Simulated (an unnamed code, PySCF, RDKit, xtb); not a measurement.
# C3H11OSi+: from the formula to a structure

Task: start from the formula C3H11OSi+ (charge +1), draw up candidate structures, narrow them down in stages, and characterise the one that lies lowest at 298.15 K.

The funnel: GFN2-xTB relaxations, single points with a density functional, relaxations at PBE0-D3(BJ)/def2-SVP, harmonic vibrations, and a last energy at a higher level. All values are calculated.

4 further runs of the same task are left out: 4 set aside as unsound or not needed.

### Step 1. Drawing up candidates

A program enumerates the bonding patterns with one Lewis structure each (two rings at most, one unusual centre or charged pair), with their diastereomers. O–O, O–halogen and N–halogen bonds and N–N–N chains are not drawn. That gives 25 candidates.

c038 CCC[SiH2][OH2+]; c099 CC[O+](C)[SiH3]; c108 CC[Si@H](C)[OH2+]; c176 C[OH+][C@H](C)[SiH3]; c272 C[Si](C)(C)[OH2+]; c275 C[SiH2]CC[OH2+]; c290 [OH2+]CCC[SiH3]; c415 CC[SiH2]C[OH2+]; c432 CC(C)[OH+][SiH3]; c453 C[OH+]CC[SiH3]; c478 C[SiH2][C@H](C)[OH2+]; c505 C[SiH2][O+](C)C; c545 CC(C)[SiH2][OH2+]; c563 CC[SiH2][OH+]C; c590 CC[OH+]C[SiH3]; c641 C[C@H]([OH2+])C[SiH3]; c664 CC[C@H]([OH2+])[SiH3]; c687 C[O+](C)C[SiH3]; c701 CCC[OH+][SiH3]; c720 CC[OH+][SiH2]C; c749 C[SiH](C)C[OH2+]; c784 C[OH+]C[SiH2]C; c921 C[OH+][SiH](C)C; c949 CC(C)([OH2+])[SiH3]; c984 C[C@H]([SiH3])C[OH2+].

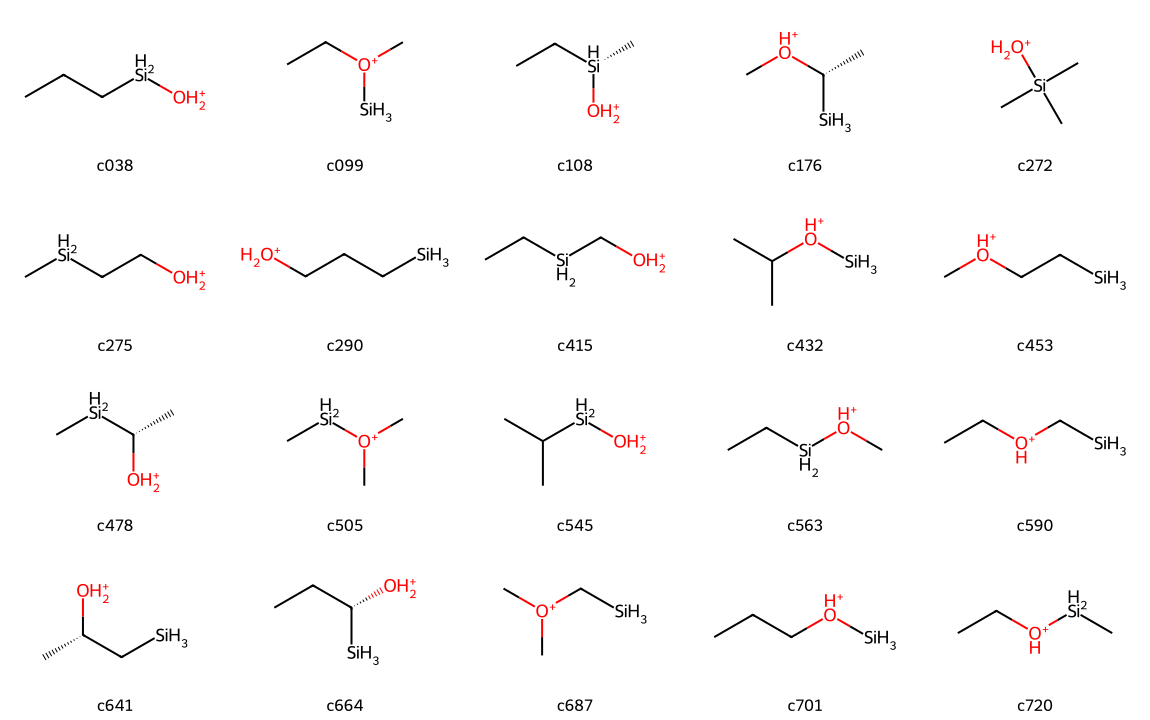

Structural formulas of the candidates (the first 20).

Candidates are built by distance geometry, with a force field where one applies, in up to four conformers (letters a to d).

### Step 2. Cheap relaxation of all starts

All 65 starts are relaxed the same way. One of them, c984a (enumerated, embedded by distance geometry and MMFF94), in full:

The input, start.xyz:

```xyz
16
c984a
C     -1.261766    -0.080692    -0.290960
C      0.072233     0.288751    -0.979439
C      0.504049     1.742390    -0.629324
O     -0.399171     2.675732    -1.213128
Si     1.481206    -0.951371    -0.477146
H     -1.527926    -1.104156    -0.559951
H     -1.207323     0.002904     0.792415
H     -2.070430     0.595631    -0.662301
H     -0.046919     0.190665    -2.048994
H      2.675904    -0.560001    -1.260293
H      1.033073    -2.279629    -0.918653
H      1.667104    -0.823787     0.959945
H      0.546226     1.890919     0.439076
H      1.498374     1.953939    -1.045641
H     -0.512230     2.596261    -2.137711
H     -1.286952     2.698714    -0.740729
```

Started as:

```bash
$ xtb start.xyz --gfn 2 --opt --chrg 1
```

The log of the run (excerpt; [...] marks lines left out):

```text
* xtb version 6.7.1
[...]
          :  # basis functions                  37          :
[...]
          :  # electrons                        32          :
[...]
          :  Hamiltonian                  GFN2-xTB          :
[...]
          :  net charge                          1          :
          :  unpaired electrons                  0          :
[...]
   *** convergence criteria satisfied after 12 iterations ***
[...]
   *** GEOMETRY OPTIMIZATION CONVERGED AFTER 13 ITERATIONS ***
[...]
   *** convergence criteria satisfied after 3 iterations ***
[...]
         ::                     SUMMARY                     ::
         :::::::::::::::::::::::::::::::::::::::::::::::::::::
         :: total energy             -17.354499416046 Eh    ::
         :: gradient norm              0.000406845051 Eh/a0 ::
         :: HOMO-LUMO gap              5.953804322655 eV    ::
         ::.................................................::
         :: SCC energy               -17.553702330757 Eh    ::
         :: -> isotropic ES            0.118342804067 Eh    ::
         :: -> anisotropic ES          0.000820530112 Eh    ::
         :: -> anisotropic XC          0.006022988104 Eh    ::
         :: -> dispersion             -0.008334237940 Eh    ::
         :: repulsion energy           0.199202914711 Eh    ::
         :: add. restraining           0.000000000000 Eh    ::
         :: total charge               1.000000000000 e     ::
         :::::::::::::::::::::::::::::::::::::::::::::::::::::
[...]
        16        2.0000           -0.5533785             -15.0582 (HOMO)
        17                         -0.3345802              -9.1044 (LUMO)
[...]
          | TOTAL ENERGY              -17.354499416046 Eh   |
          | GRADIENT NORM               0.000406845051 Eh/α |
          | HOMO-LUMO GAP               5.953804322655 eV   |
           -------------------------------------------------
[...]
```

### Step 3. Distinct minima at GFN2-xTB

65 of the 65 relaxations converged; 1 ended on a minimum already found. 64 distinct structures remain, the lowest 22 here:

```
label  start       SMILES after     spin  energy (kcal/mol)
c432a  drawn   CC(C)[OH+][SiH3]  singlet                0.0
c432c  drawn   CC(C)[OH+][SiH3]  singlet                1.4
c701c  drawn     CCC[OH+][SiH3]  singlet                5.3
c701a  drawn     CCC[OH+][SiH3]  singlet                5.6
c099b  drawn    CC[O+](C)[SiH3]  singlet                5.8
c701b  drawn     CCC[OH+][SiH3]  singlet                6.1
c099a  drawn    CC[O+](C)[SiH3]  singlet                6.4
c720c  drawn     CC[OH+][SiH2]C  singlet                7.7
c720b  drawn     CC[OH+][SiH2]C  singlet                7.9
c720a  drawn     CC[OH+][SiH2]C  singlet                8.0
c505b  drawn    C[SiH2][O+](C)C  singlet               11.7
c505a  drawn    C[SiH2][O+](C)C  singlet               12.0
c038c  drawn    CCC[SiH2][OH2+]  singlet               12.9
c038b  drawn    CCC[SiH2][OH2+]  singlet               13.3
c038a  drawn    CCC[SiH2][OH2+]  singlet               14.2
c545c  drawn  CC(C)[SiH2][OH2+]  singlet               15.0
c545a  drawn  CC(C)[SiH2][OH2+]  singlet               15.1
c545b  drawn  CC(C)[SiH2][OH2+]  singlet               15.1
c921c  drawn    C[OH+][SiH](C)C  singlet               15.3
c563b  drawn     CC[SiH2][OH+]C  singlet               15.4
c921a  drawn    C[OH+][SiH](C)C  singlet               15.4
c921b  drawn    C[OH+][SiH](C)C  singlet               15.5
```

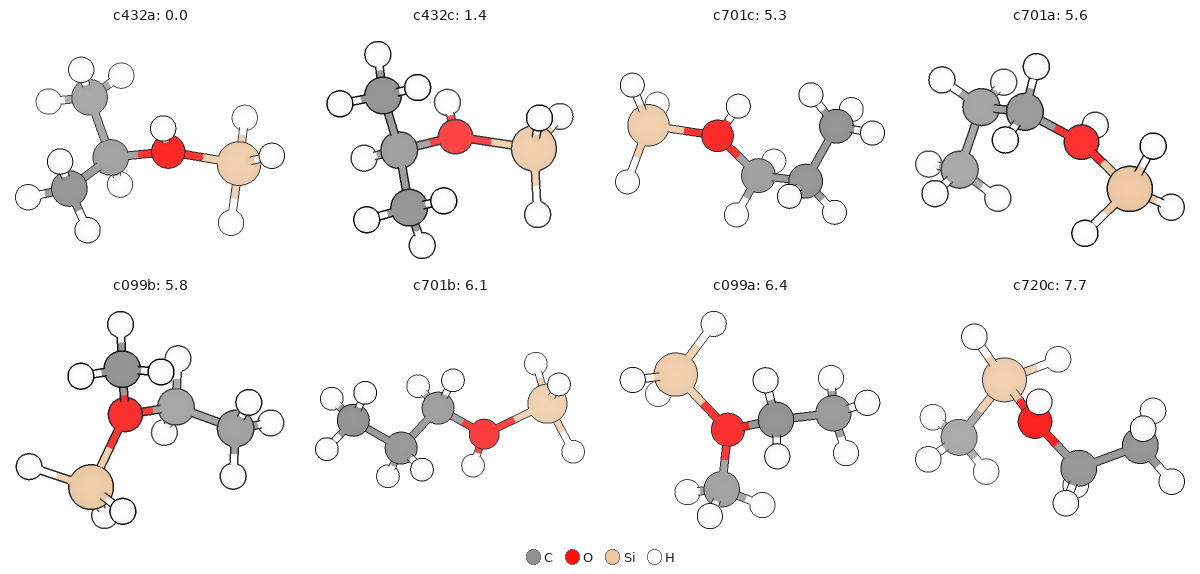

The 8 lowest minima that did not fall apart, with their GFN2-xTB energies in kcal/mol.

### Step 4. Second filter: single points

A choice of the minima (the low ones first, few conformers of a pattern, up to a cap) and the lowest that fell apart get a single point at r2SCAN-D4/def2-SVP on the tight-binding geometry, and one at HF/STO-3G for comparison. The lowest singlets are also tried as triplets at the same geometry (label ending in t). Within 40 kcal/mol but not screened, among others: c701b, c720a, c038a, c545b, c921a, c921b, c563a, c272a, c108a, c563c and 1 more. The first, c432a:

The input, input.yaml:

```yaml
crystal:
  periodic: [false, false, false]
  atoms:
    - {symbol: C, position_ang: [-1.532938, -0.151415, -0.588729]}
    - {symbol: C, position_ang: [-0.092421, 0.133869, -0.217314]}
    - {symbol: C, position_ang: [0.083465, 0.549473, 1.228301]}
    - {symbol: O, position_ang: [0.696344, -1.092458, -0.467794]}
    - {symbol: Si, position_ang: [2.312890, -1.195914, -1.228747]}
    - {symbol: H, position_ang: [-1.969954, -0.890183, 0.080069]}
    - {symbol: H, position_ang: [-1.607694, -0.509241, -1.612481]}
    - {symbol: H, position_ang: [-2.116063, 0.761110, -0.507815]}
    - {symbol: H, position_ang: [0.342404, 0.875286, -0.890071]}
    - {symbol: H, position_ang: [-0.330780, -0.197662, 1.902122]}
    - {symbol: H, position_ang: [-0.441793, 1.484227, 1.402056]}
    - {symbol: H, position_ang: [1.132298, 0.703566, 1.468516]}
    - {symbol: H, position_ang: [0.347341, -1.808350, 0.088278]}
    - {symbol: H, position_ang: [3.198841, -0.517252, -0.294097]}
    - {symbol: H, position_ang: [2.374259, -2.647689, -1.255120]}
    - {symbol: H, position_ang: [2.043373, -0.496382, -2.473707]}
basis:
  gaussian:
    orbitals: def2-SVP
total_charge: 1
hamiltonian:
  xc: {name: r2SCAN}
  dispersion: d4
scf:
  lower_state_search: "off"
```

Started as:

```bash
$ dft run input.yaml --threads 2 --pin off --max-ram 4350MiB --events-out events.jsonl --progress --plain --runs-dir runs
```

The log of the run (excerpt; [...] marks lines left out):

```text
Warning: RAYON_NUM_THREADS=2 ignored (pool sized by the plan → 2); use --threads N
Functional definition: r2SCAN
  name "r2SCAN"
[...]
1451 factors; their error is unknown
[...]
mean field -13197.98889948 eV, -485.0171461377 hartree, gradient 8.1e-6 eV, S^2 0.000000; 0 other end points of the search recorded, 0 dependent functions left out
reference -13197.98891087 eV, -485.0171465563 hartree; 25, 25 occupied and 104, 104 virtual orbitals, 1451 factors
Total energy: -13198.06130842 eV, -485.0198071171 hartree
Checks for a lower state left out: stability, starts, cluster_reference, orbital_swaps, neighbouring_geometries, increment
```

Wall time 4.8 s (2 threads of Intel Xeon at 2.50GHz (Skylake/Cascade Lake), shared host).

Relative energies in kcal/mol, each column from its lowest structure that stays in one piece:

```
 label             SMILES     spin  GFN2-xTB  HF/STO-3G  r2SCAN-D4/def2-SVP
 c921c    C[OH+][SiH](C)C  singlet      15.3        0.0                 0.0
 c720b     CC[OH+][SiH2]C  singlet       7.9        5.5                 8.5
 c720c     CC[OH+][SiH2]C  singlet       7.7        6.4                 8.7
 c038c    CCC[SiH2][OH2+]  singlet      12.9       20.7                10.6
 c038b    CCC[SiH2][OH2+]  singlet      13.3       21.9                12.1
 c545a  CC(C)[SiH2][OH2+]  singlet      15.1       22.4                12.8
 c545c  CC(C)[SiH2][OH2+]  singlet      15.0       22.7                13.1
 c563b     CC[SiH2][OH+]C  singlet      15.4       14.1                17.5
 c432a   CC(C)[OH+][SiH3]  singlet       0.0       13.4                17.7
 c432c   CC(C)[OH+][SiH3]  singlet       1.4       15.0                18.0
 c505b    C[SiH2][O+](C)C  singlet      11.7        8.3                19.2
 c505a    C[SiH2][O+](C)C  singlet      12.0        8.4                19.3
 c701c     CCC[OH+][SiH3]  singlet       5.3       18.4                23.5
 c701a     CCC[OH+][SiH3]  singlet       5.6       17.6                23.8
 c099b    CC[O+](C)[SiH3]  singlet       5.8       16.2                29.2
 c099a    CC[O+](C)[SiH3]  singlet       6.4       15.9                29.4
c921ct    C[OH+][SiH](C)C  triplet         –          –               157.4
c720bt     CC[OH+][SiH2]C  triplet         –          –               164.5
```

Measured from c921c, GFN2-xTB misplaces c099b by 39 kcal/mol against r2SCAN-D4/def2-SVP, so minima dropped on its energies alone could hide the lowest isomer.

### Step 5. Third filter: density-functional geometries

6 candidates are relaxed at PBE0-D3(BJ)/def2-SVP (chosen among the lowest in one piece). The first, c921c:

The input, input.yaml:

```yaml
crystal:
  periodic: [false, false, false]
  atoms:
    - symbol: C
      position_ang: [1.851830, -0.328703, 0.535082]
    - symbol: C
      position_ang: [0.010853, 2.802255, -1.630853]
    - symbol: C
      position_ang: [-1.052308, -0.239467, -1.464231]
    - symbol: O
      position_ang: [1.453231, 0.825872, -0.212309]
    - symbol: Si
      position_ang: [-0.360893, 1.279660, -0.583650]
    - symbol: H
      position_ang: [1.875916, -1.215799, -0.097531]
    - symbol: H
      position_ang: [1.125397, -0.469063, 1.330940]
    - symbol: H
      position_ang: [2.833567, -0.157439, 0.974710]
    - symbol: H
      position_ang: [2.113715, 1.040867, -0.886336]
    - symbol: H
      position_ang: [-0.735989, 1.476014, 0.808728]
    - symbol: H
      position_ang: [0.660024, 3.510444, -1.118483]
    - symbol: H
      position_ang: [-0.909121, 3.332314, -1.861612]
    - symbol: H
      position_ang: [0.472765, 2.553792, -2.586003]
    - symbol: H
      position_ang: [-2.099598, -0.091865, -1.715632]
    - symbol: H
      position_ang: [-1.001655, -1.137782, -0.850810]
    - symbol: H
      position_ang: [-0.532657, -0.447758, -2.399514]
basis:
  gaussian: {orbitals: def2-SVP}
total_charge: 1
hamiltonian: {xc: {name: PBE0}, dispersion: d3bj}
scf: {lower_state_search: off}
relax: {f_tol: 0.003}
```

Started as:

```bash
$ dft run input.yaml --threads 2 --pin off --max-ram 4350MiB --events-out events.jsonl --progress --plain --runs-dir runs
```

The log of the run (excerpt; [...] marks lines left out):

```text
Warning: RAYON_NUM_THREADS=2 ignored (pool sized by the plan → 2); use --threads N
[...]
Functional definition: PBE0
  name "PBE0"
[...]
1408 factors; integrals over basis functions are off by at most 4.8e-4 eV
[...]
mean field -13193.15303905 eV, -484.8394315448 hartree, gradient 4.6e-6 eV, S^2 0.000000; 0 other end points of the search recorded, 0 dependent functions left out
[...]
Atom 12 at     0.457279     2.578315    -2.606666 Å, force    -0.000295    -0.000384     0.000431 eV/Å
Atom 13 at    -2.122704     0.047185    -1.671507 Å, force    -0.000887    -0.000457    -0.000247 eV/Å
Atom 14 at    -1.035374    -1.102784    -0.875258 Å, force    -0.000284    -0.000100     0.000044 eV/Å
Atom 15 at    -0.596757    -0.398649    -2.465994 Å, force     0.000226     0.000569     0.000409 eV/Å
Dipole moment:     0.528811    -0.165323     0.053502 e Å
Checks for a lower state left out: stability, starts, cluster_reference, orbital_swaps, neighbouring_geometries, increment
```

It took 91 s on 2 threads of Intel Xeon at 2.50GHz (Skylake/Cascade Lake), shared host.

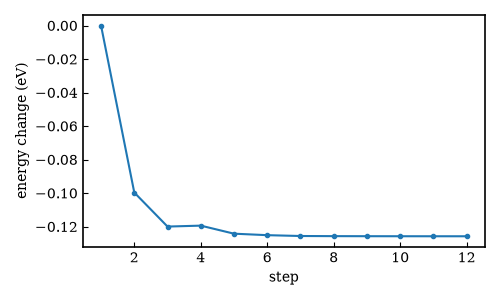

Energy along the run, all evaluated steps.

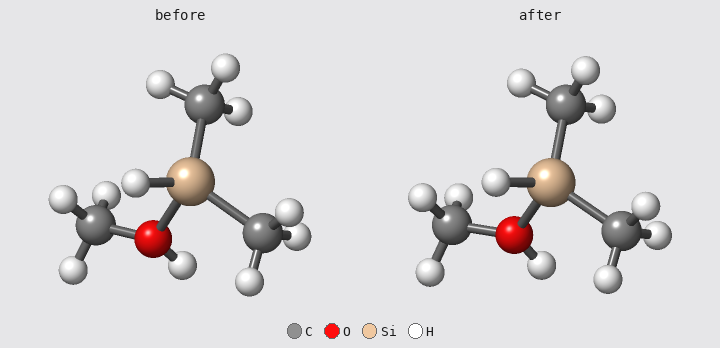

Before and after, at one scale.

After the run. Bond lengths: C1–O4 1.455 Å, C2–Si5 1.844 Å, C3–Si5 1.844 Å, O4–Si5 1.857 Å, C1–H6 1.097 Å, C1–H7 1.096 Å, C1–H8 1.096 Å, O4–H9 0.971 Å, Si5–H10 1.482 Å, C2–H11 1.101 Å, C2–H12 1.103 Å, C2–H13 1.101 Å, C3–H14 1.103 Å, C3–H15 1.101 Å, C3–H16 1.101 Å. Some angles: C1–O4–Si5 125.8°, C2–Si5–C3 117.8°, C2–Si5–O4 101.3°, C3–Si5–O4 105.2°, C1–O4–H9 113.2°, Si5–O4–H9 119.0°, O4–C1–H6 109.6°, O4–C1–H7 106.5°, O4–C1–H8 108.2°, C2–Si5–H10 115.9°.

(Part 1 of 3 ends here.)
